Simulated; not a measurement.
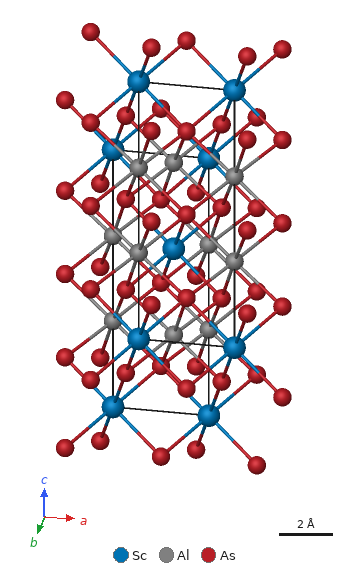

A crystal of ScAl$_{2}$As$_{3}$ (built on the NaPr2Se3-71 type type), before the relaxation. Style: ball-and-stick. Shown: the conventional cell (2 times the calculation's cell), from a free direction. Lengths and directions refer to the drawn axes.

All numbers below come from an electronic-structure code, DFT, r2SCAN+rVV10, plane waves, PAW.

Input
```yaml
crystal:
  lattice:
    - [-1.8599059111, 2.6955768152, 5.6290367774]
    - [1.8599059111, -2.6955768152, 5.6290367774]
    - [1.8599059111, 2.6955768152, -5.6290367774]
  atoms:
    - { symbol: Sc, position: [0.0, 0.0, 0.0] }
    - { symbol: Al, position: [0.6651918037, 0.6651918037, 0.0] }
    - { symbol: Al, position: [0.3348081963, 0.3348081963, 0.0] }
    - { symbol: As, position: [0.5, 0.0, 0.5] }
    - { symbol: As, position: [0.1762426918, 0.6762426918, 0.5] }
    - { symbol: As, position: [0.8237573082, 0.3237573082, 0.5] }
kpoints:
  mp_grid: { grid: [8, 8, 8] }
hamiltonian:
  xc: r2scan
  dispersion: rvv10
scf:
  occupations: { method: fermi_dirac, width: 0.03 }
relax:
  f_tol: 0.01
  cell: {}
  max_steps: 120
```

Run as
```bash
dft run input.yaml --threads 2 --pin off --max-ram 2211MiB --backend cpu --events-out ev --progress --plain --runs-dir out
```

**Predict the outcome.**

The largest moves relative to the cell, 0.007 Å, are those of As5 and As6. As6 goes along −c. By element the largest moves are As 0.007 Å, Al 0.007 Å. Sc stays in place. The volume changes by +0.7 %, with a 3.720 → 3.741 Å (+0.6 %), b 5.391 → 5.408 Å (+0.3 %), c 11.258 → 11.238 Å (−0.2 %). Near-neighbour distances that change, for instance: Sc1–As5 2.720 → 2.730 Å, Al2–As4 2.630 → 2.640 Å, Al2–As5 2.698 → 2.707 Å, Sc1–As4 2.696 → 2.704 Å. The space group stays Immm (No. 71). The energy falls by 0.6 meV per atom in 3 accepted moves (4 points after the start). Largest force component: 0.094 eV/Å at the start, 0.0042 eV/Å at the end. The pressure goes from 0.69 to 0.02 GPa. The SCF was repeated once at an unchanged geometry on a basis and grid sized afresh for the cell, which shifted the energy by less than 0.05 meV per atom at most. The run took 120 s on 2 threads of Arm Neoverse V2, with other jobs on the host, peak memory 1 GiB.

Final geometry:

```
Sc Al As
1.0
    -1.87072    2.70399    5.61888
     1.87072   -2.70399    5.61888
     1.87072    2.70399   -5.61888
Sc Al As
1 2 3
Direct
  0.00000 0.00000 0.00000
  0.66579 0.66579 0.00000
  0.33421 0.33421 0.00000
  0.50000 0.00000 0.50000
  0.17690 0.67690 0.50000
  0.82310 0.32310 0.50000
```
